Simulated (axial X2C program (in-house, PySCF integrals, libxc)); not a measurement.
Relativistic diatomic calculation, with input and output: RfSi⁻

RfSi⁻, single determinant with Ω = 1/2. Level asked for: HF, two-component X2C with atomic mean-field Coulomb and Gaunt terms, Rf dyall-av3z, Si dyall-av3z (cores contracted) (axial X2C program (in-house, PySCF integrals, libxc)).

### Input
```
{"zs": [104, 14], "q": -1, "bas": ["dyall-av3z", "dyall-av3z"], "levels": ["PBE0", "HF", "LDA", "TPSS"], "cc": false, "r0": 2.73, "npts": 10, "nst": 2, "ntry": 6}
```

The line is the task of a batch: nuclear charges, charge, bases, the levels to run, a first guess of the distance and further settings. This report covers HF with spin-orbit coupling. The log is that of the reference distance 2.39 Å.

Hardware: 1 thread of Arm Neoverse N1, 90 GiB of memory available, shared host.

Launched within a batch (the task file carries these settings):
```bash
python <driver script> task.json out
```

### Output
```
two-component X2C + atomic mean field  HF
basis functions 275  fitting functions 1357  grid points 5084
iter        total energy     max residual
   1     -38917.239980190     1.36e+00
   2     -38917.294928142     1.03e-02
   3     -38917.298564968     4.64e-03
   4     -38917.300234837     3.87e-03
   5     -38917.301421548     3.25e-03
   6     -38917.302834596     2.41e-03
   7     -38917.303597569     1.92e-03
   8     -38917.304189223     1.78e-03
   9     -38917.304576958     1.57e-03
  10     -38917.304889370     1.45e-03
  11     -38917.305085354     1.34e-03
  12     -38917.305240458     1.32e-03
  13     -38917.305321021     1.29e-03
  14     -38917.305370935     1.27e-03
  15     -38917.305376504     1.25e-03
  16     -38917.305315187     1.23e-03
  17     -38917.305188105     1.15e-03
  18     -38917.305092291     1.07e-03
  19     -38917.304952101     9.36e-04
  20     -38917.304883684     8.30e-04
  21     -38917.304796800     7.11e-04
  22     -38917.304770895     6.20e-04
  23     -38917.304725182     5.04e-04
  24     -38917.304722122     4.04e-04
  25     -38917.304748735     4.05e-04
  26     -38917.304761689     4.47e-04
  27     -38917.304781426     4.34e-04
  28     -38917.304794904     4.47e-04
  29     -38917.304811152     4.36e-04
  30     -38917.304820175     4.27e-04
  31     -38917.304829476     4.21e-04
  32     -38917.304834867     4.11e-04
  33     -38917.304837079     4.07e-04
  34     -38917.304838076     4.07e-04
  35     -38917.304838839     4.09e-04
  36     -38917.304838868     4.12e-04
  37     -38917.304838704     4.14e-04
  38     -38917.304837743     4.14e-04
  39     -38917.304837145     4.15e-04
  40     -38917.304836016     4.12e-04
  41     -38917.304833917     4.10e-04
  42     -38917.304835370     4.08e-04
  43     -38917.304839324     4.05e-04
  44     -38917.304840128     3.99e-04
  45     -38917.304835930     3.92e-04
  46     -38917.304834733     3.92e-04
  47     -38917.304836505     3.95e-04
  48     -38917.304837540     3.96e-04
  49     -38917.304836867     3.94e-04
  50     -38917.304836547     3.94e-04
  51     -38917.304836486     3.94e-04
  52     -38917.304835573     3.94e-04
  53     -38917.304835250     3.93e-04
  54     -38917.304837525     3.89e-04
  55     -38917.304835803     3.88e-04
  56     -38917.304834043     3.90e-04
  57     -38917.304833457     3.90e-04
  58     -38917.304832529     3.88e-04
  59     -38917.304832372     3.87e-04
  60     -38917.304831653     3.85e-04
  61     -38917.304829159     3.74e-04
  62     -38917.304829137     3.70e-04
  63     -38917.304829878     3.53e-04
  64     -38917.304829444     3.46e-04
  65     -38917.304829596     3.42e-04
  66     -38917.304828854     3.38e-04
  67     -38917.304831604     3.38e-04
  68     -38917.304835114     3.40e-04
  69     -38917.304830439     3.37e-04
  70     -38917.304828694     3.36e-04
  71     -38917.304828225     3.40e-04
  72     -38917.304829072     3.53e-04
  73     -38917.304826262     3.49e-04
  74     -38917.304827568     3.58e-04
  75     -38917.304828560     3.58e-04
  76     -38917.304829186     3.55e-04
  77     -38917.304829339     3.57e-04
  78     -38917.304824202     3.50e-04
  79     -38917.304822792     3.52e-04
  80     -38917.304819791     3.52e-04
NOT converged
one-electron -53206.84808461  Coulomb 14642.15516604  exact exchange -627.40344473  xc functional 0.00000000  nuclear repulsion 322.37741385  atomic mean-field constant -47.58587034
```

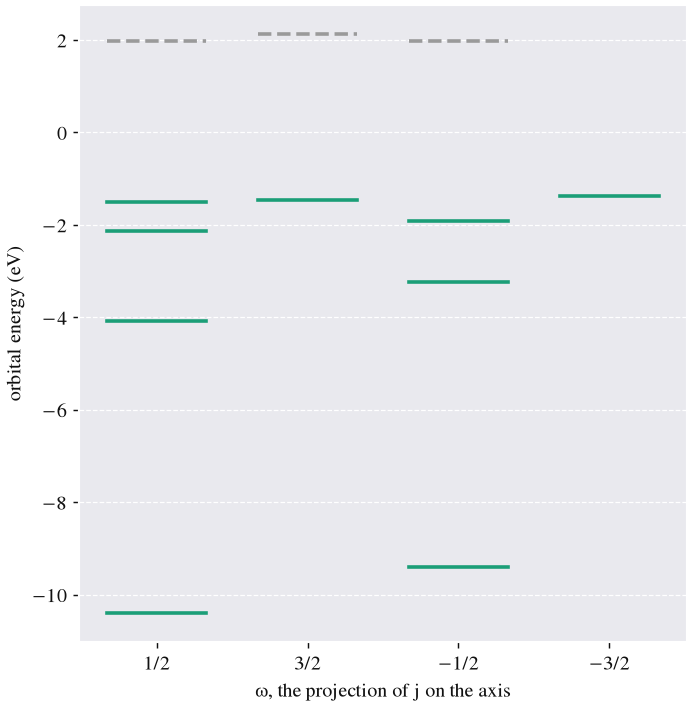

**Figure 1.** Orbital energies near the frontier at 2.39 Å, filled (solid) and empty (dashed). The highest filled spinor (−3/2; 47 % Si p, 40 % Rf d) lies at −1.39 eV, the lowest empty one (1/2; 91 % Rf p, 6 % Rf s) at 1.98 eV.

### Outcome

- outcome: not converged
- wall time: 35 s
- peak memory: 0.62 GiB

### What went wrong

The run did not meet its convergence test, so its last values are not results. Hartree–Fock lacks correlation, so it usually binds too weakly. Caveats: some points did not converge.
